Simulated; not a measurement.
## Geometry relaxation of SiH$_{6}$O (part 2 of 2)

Continued. System: SiH$_{6}$O. Method: RKS PBE0/def2-SVP. The input holds or restrains some coordinates. It belongs to a series of runs on one base structure; here: pulled along the bonds that form and break, towards end B.

### Trajectory as extended XYZ, continued
```
8
Properties=species:S:1:pos:R:3:forces:R:3 step=6 energy=-10011.18673
Si    0.1904   -0.2659   -0.3855   -0.0045   0.0874  -0.5687
O     0.0208   -0.0235    2.4863    0.4124  -0.9412  -0.2918
H    -0.8993   -0.3140    2.4316    0.0616   0.0406   0.1222
H     1.4906    0.1595   -1.0134   -0.4255  -0.0379  -0.7416
H    -0.5817    1.0259   -0.1998    0.2972  -0.4538   0.6232
H    -0.8428   -1.2092   -0.9547    0.2655   0.3189  -0.6962
H     0.8405   -1.3165    0.4249   -0.0388   0.0131   1.0713
H     0.5119   -0.8257    2.1785   -0.5680   0.9729   0.4816
8
Properties=species:S:1:pos:R:3:forces:R:3 step=7 energy=-10011.60258
Si    0.2150   -0.2962   -0.4038   -0.0768   0.1698  -0.6744
O    -0.0022    0.0165    2.4634    0.4303  -1.3604   0.0645
H    -0.9107   -0.3186    2.4642    0.0894   0.1782   0.0974
H     1.4199    0.1361   -1.1936   -0.2896  -0.0799  -0.2548
H    -0.5332    0.9599   -0.0463    0.2358  -0.3601   0.2482
H    -0.7834   -1.1648   -1.1263    0.2142   0.1976  -0.2500
H     0.8195   -1.2811    0.5179    0.0199  -0.0326   0.4132
H     0.5056   -0.8212    2.2924   -0.6231   1.2873   0.3559
8
Properties=species:S:1:pos:R:3:forces:R:3 step=8 energy=-10011.73627
Si    0.2617   -0.3227   -0.4166   -0.1415   0.3168  -0.8175
O    -0.0361    0.0095    2.4445    0.2278  -0.7685   0.3475
H    -0.9587   -0.2504    2.5501   -0.0235   0.0595   0.0663
H     1.3275    0.1302   -1.3706   -0.0545  -0.0571   0.0030
H    -0.4494    0.8828    0.0896    0.1050  -0.0858   0.0088
H    -0.7371   -1.1411   -1.1819    0.0537  -0.0193   0.0314
H     0.9111   -1.2271    0.5484    0.1684  -0.2041   0.1210
H     0.4114   -0.8507    2.3044   -0.3355   0.7585   0.2396
8
Properties=species:S:1:pos:R:3:forces:R:3 step=9 energy=-10011.74129
Si    0.2846   -0.3096   -0.4502   -0.1152   0.2029  -0.7427
O    -0.0936    0.0022    2.4043   -1.0261  -1.0955   0.8374
H    -0.9836   -0.2812    2.7409    1.2172   0.4208  -0.4171
H     1.3255    0.1041   -1.4471   -0.0139  -0.0346   0.0198
H    -0.3914    0.9001    0.0750    0.0550   0.0275  -0.0458
H    -0.7191   -1.1480   -1.1816   -0.0220  -0.0065   0.0492
H     0.9349   -1.1862    0.5383    0.2611  -0.2098   0.0999
H     0.3731   -0.8507    2.2882   -0.3561   0.6952   0.1992
8
Properties=species:S:1:pos:R:3:forces:R:3 step=10 energy=-10011.74961
Si    0.3068   -0.3033   -0.4751   -0.1438   0.2103  -0.7369
O    -0.1929   -0.0117    2.3643   -1.1761  -1.3339   1.3678
H    -0.9628   -0.3219    2.9302    1.3955   0.6181  -1.0098
H     1.3331    0.0742   -1.5001    0.0029  -0.0357   0.0136
H    -0.3375    0.9261    0.0411    0.0661   0.0493  -0.0334
H    -0.7169   -1.1454   -1.1720   -0.0259  -0.0106   0.0758
H     0.9702   -1.1543    0.5265    0.2791  -0.1988   0.1436
H     0.3303   -0.8331    2.2530   -0.3979   0.7012   0.1794
8
Properties=species:S:1:pos:R:3:forces:R:3 step=11 energy=-10011.85240
Si    0.3303   -0.2636   -0.4815   -0.0957   0.1275  -0.5570
O    -0.3103   -0.0952    2.3355    0.1477  -0.8860   0.4535
H    -1.0027   -0.4410    2.9229    0.2672   0.1413  -0.2309
H     1.2911   -0.0400   -1.6147   -0.0848  -0.0333   0.0164
H    -0.1976    1.0486   -0.0327    0.0487   0.0211  -0.0336
H    -0.7783   -1.1382   -0.9881    0.0350   0.0737   0.0994
H     1.0676   -1.0025    0.5586    0.3209  -0.1804   0.0843
H     0.3303   -0.8374    2.2679   -0.6390   0.7361   0.1678
8
Properties=species:S:1:pos:R:3:forces:R:3 step=12 energy=-10011.90610
Si    0.3629   -0.2367   -0.4703   -0.1857   0.1568  -0.4824
O    -0.4273   -0.1566    2.3042    0.5390  -0.7238   0.2163
H    -1.0421   -0.5771    2.9209    0.0891   0.0522  -0.1427
H     1.2185   -0.1513   -1.7005   -0.0427  -0.0278   0.0265
H    -0.0588    1.1396   -0.0968    0.0308  -0.0223  -0.0023
H    -0.8136   -1.1026   -0.7945    0.0268   0.0566   0.0718
H     1.1749   -0.8868    0.5740    0.3442  -0.1619   0.1087
H     0.3158   -0.7980    2.2309   -0.8015   0.6701   0.2042
8
Properties=species:S:1:pos:R:3:forces:R:3 step=13 energy=-10011.93647
Si    0.3817   -0.2192   -0.4432   -0.1486   0.1084  -0.4208
O    -0.4881   -0.1734    2.3050    0.6959  -0.4567   0.0312
H    -1.0919   -0.7335    2.8068    0.0628  -0.0327  -0.0856
H     1.1343   -0.2563   -1.7369    0.0029  -0.0019  -0.0143
H     0.0478    1.1897   -0.1289   -0.0019   0.0935   0.0270
H    -0.8413   -1.0491   -0.6041   -0.0687  -0.0477   0.0190
H     1.2652   -0.8095    0.5800    0.3270  -0.1666   0.1479
H     0.3229   -0.7180    2.1892   -0.8695   0.5037   0.2955
8
Properties=species:S:1:pos:R:3:forces:R:3 step=14 energy=-10011.92182 accepted=F
Si    0.3816   -0.2176   -0.4224   -0.3025   0.1917  -0.4399
O    -0.4923   -0.1574    2.3261    0.0296  -1.3578   0.4206
H    -1.1286   -0.8469    2.6534    1.0291   0.8998  -0.5288
H     1.0883   -0.3111   -1.7486   -0.0778   0.0057   0.1199
H     0.1017    1.2208   -0.1283    0.0165  -0.1355  -0.0450
H    -0.8766   -1.0309   -0.5061    0.1506   0.0972   0.0116
H     1.2928   -0.7878    0.5903    0.3135  -0.1831   0.1192
H     0.3636   -0.6386    2.2035   -1.1590   0.4821   0.3424
8
Properties=species:S:1:pos:R:3:forces:R:3 step=15 energy=-10011.94358
Si    0.3803   -0.2197   -0.4313   -0.2260   0.1793  -0.4211
O    -0.4734   -0.1566    2.3226    0.3200  -0.7107   0.2134
H    -1.1109   -0.7735    2.7232    0.3502   0.2682  -0.2565
H     1.1133   -0.2741   -1.7366   -0.0126  -0.0096  -0.0007
H     0.0627    1.2001   -0.1255    0.0088  -0.0003   0.0011
H    -0.8533   -1.0472   -0.5617   -0.0047   0.0008   0.0207
H     1.2749   -0.8023    0.5849    0.3481  -0.1843   0.1583
H     0.3368   -0.6960    2.1923   -0.7838   0.4566   0.2848
8
Properties=species:S:1:pos:R:3:forces:R:3 step=16 energy=-10011.95329
Si    0.3777   -0.2225   -0.4214   -0.2504   0.1679  -0.3745
O    -0.4934   -0.1505    2.3258    0.5853  -0.4884   0.0818
H    -1.0967   -0.8353    2.6459    0.1183   0.0917  -0.0994
H     1.0939   -0.2954   -1.7331    0.0058  -0.0074  -0.0243
H     0.0891    1.2033   -0.1142    0.0060   0.0017  -0.0077
H    -0.8708   -1.0309   -0.5323    0.0032   0.0072   0.0127
H     1.2720   -0.8139    0.5908    0.3474  -0.1905   0.1494
H     0.3587   -0.6241    2.2064   -0.8156   0.4178   0.2621
```

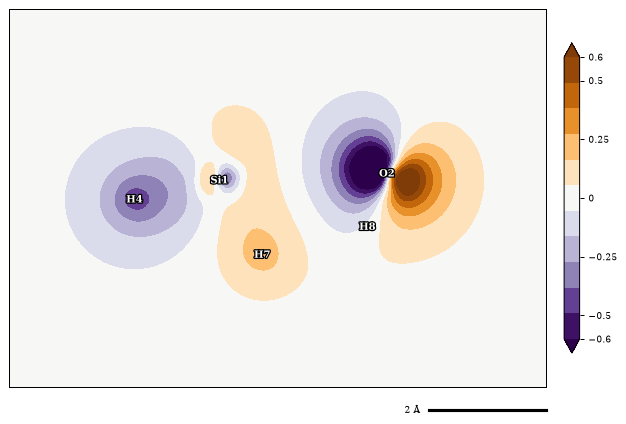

**Figure 1.** One frontier orbital on the plane of atoms H4, Si1 and H7 (values in Å⁻³ᐟ²; the overall sign is arbitrary). The HOMO, at −8.57 eV.

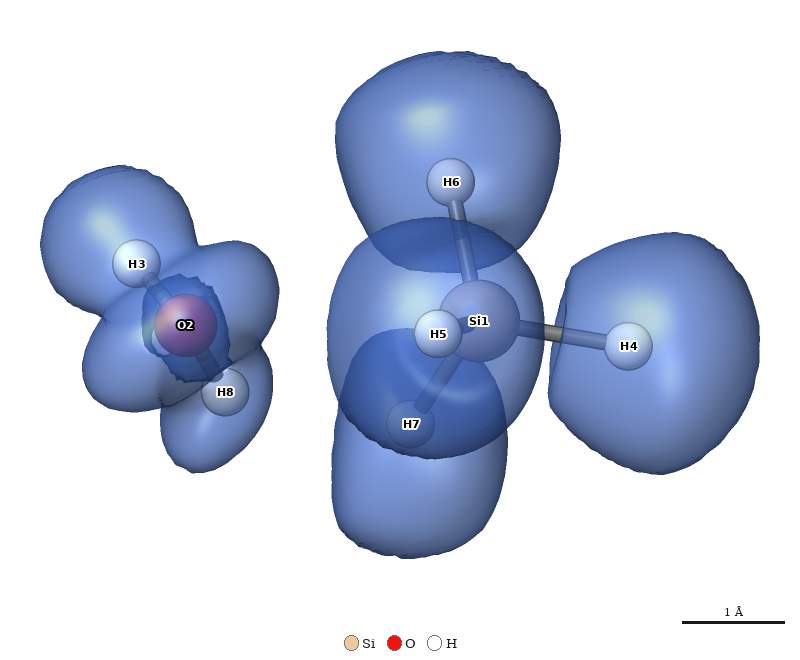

**Figure 2.** Isosurface of the ELF at 0.75 (blue), seen face on. Only the valence region is drawn (cores and ρ < 0.01 e/Å³ removed). Along the contacts the grid gives the following. Si1···O2 (2.88 Å): the ELF is only about 0.05 between them. O–H (0.97 Å): the ELF climbs to about 1 towards the hydrogen, as it does in any bond to H (a covalent bond by its length).

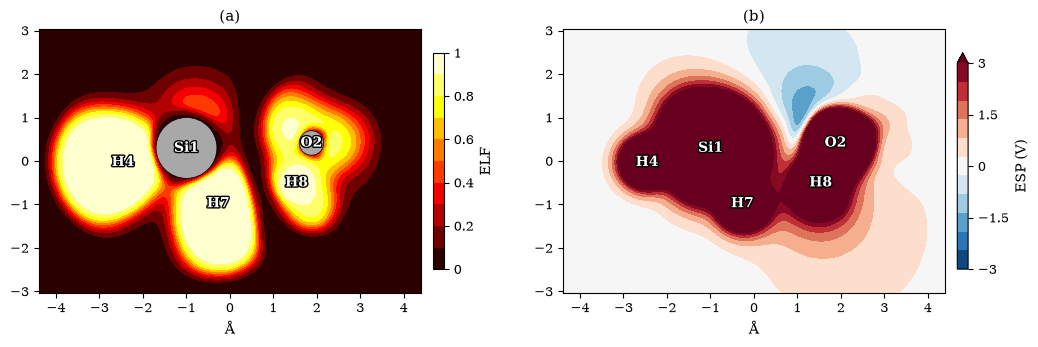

**Figure 3.** (a) ELF; (b) electrostatic potential on the plane of atoms H4, Si1 and H7. Grey discs, where drawn, cover atomic cores. The section cuts through Si, O and H sites. Si1···O2 (2.88 Å): the ELF is only about 0.05 between them. Si–H (1.47 Å): the ELF climbs to about 1 towards the hydrogen.

The run was set up as follows.

### Input
```yaml
crystal:
  periodic: [false, false, false]
  atoms:
    - { symbol: Si, position_ang: [0.0, 0.0, 0.0] }
    - { symbol: O, position_ang: [0.0, 0.0, 2.03] }
    - { symbol: H, position_ang: [-0.9095, -0.2814, 2.3671] }
    - { symbol: H, position_ang: [1.3768, 0.0, -0.4862] }
    - { symbol: H, position_ang: [-0.6877, 1.1914, -0.4862] }
    - { symbol: H, position_ang: [-0.6877, -1.1914, -0.4862] }
    - { symbol: H, position_ang: [0.9186, -1.3949, 0.555] }
    - { symbol: H, position_ang: [0.7199, -1.0931, 1.4744] }
basis:
  gaussian: { orbitals: def2-SVP }
hamiltonian:
  xc: pbe0
relax:
  f_tol: 0.15
  max_steps: 25
  restrain:
    - { distance: [0, 6], at: 1.46, k: 30.0 }
    - { distance: [7, 1], at: 1.01, k: 30.0 }
    - { distance: [0, 1], at: 2.88, k: 30.0 }
    - { distance: [7, 6], at: 1.86, k: 30.0 }
output:
  orbitals: {}
```

Command:
```bash
dft run input.yaml --threads 1 --pin off --max-ram 2048MiB --backend cpu --events-out ev --progress --plain --runs-dir out
```

### Summary

| quantity | value |
| --- | --- |
| outcome | converged under the restraints of the input |
| total energy | −10011.9533 eV |
| mean-field energy | −10011.9533 eV |
| largest force (length of the vector) at the end, held atoms and coordinates included | 0.953 eV/Å |
| hardware | 1 thread of Arm Neoverse V1, 24 GiB of memory available, shared host |
| wall time | 25 s |
| peak memory | 0.11 GiB |
